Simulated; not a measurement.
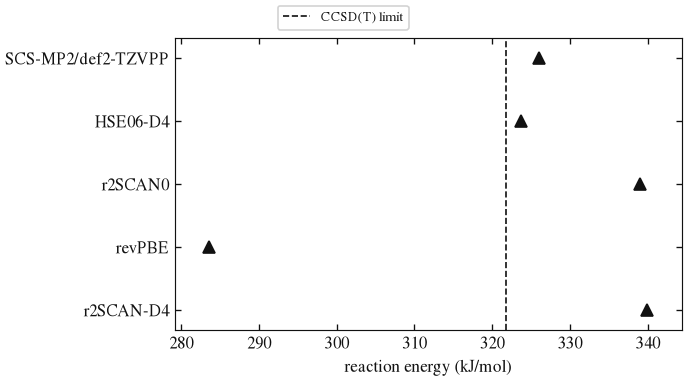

Electronic reaction energy of C₂H₁₀AlFOSi ([CH3][Al-]([CH3])([F])[OH+][SiH3]) → C₂H₈AlFO ([CH3][Al-]([CH3])([OH2+])[F]) + SiH₂ ([SiH2]) [singlet] (SMILES in brackets) at several levels (functionals in def2-TZVPP unless a basis is named), isolated molecules at PBE0-D4 triple-zeta geometries, minima by their frequencies, no zero-point or thermal terms. The line is frozen-core CCSD(T) at the basis limit (MP2 extrapolated from triple and quadruple zeta, plus CCSD(T) less MP2 in a smaller set). No dispersion term is added to r2SCAN0 and revPBE. The distance of SCS-MP2/def2-TZVPP to the limit includes basis error. The limit lies 7.6 kJ/mol from CCSD(T)/def2-TZVPP, so the line itself is uncertain by a part of that.

### What do zero-point energy and temperature add?

Zero-point change −11.0 kJ/mol; at 298.15 K and 1 bar the CCSD(T) limit plus thermal terms gives an enthalpy of reaction of 315.7 and a free energy of 268.4 kJ/mol (harmonic PBE0-D4 modes, ideal gas).

### What range do the values span, the line included?

From 283.7 kJ/mol (revPBE) to 339.9 kJ/mol (r2SCAN-D4).

Note: one conformer of each flexible molecule.
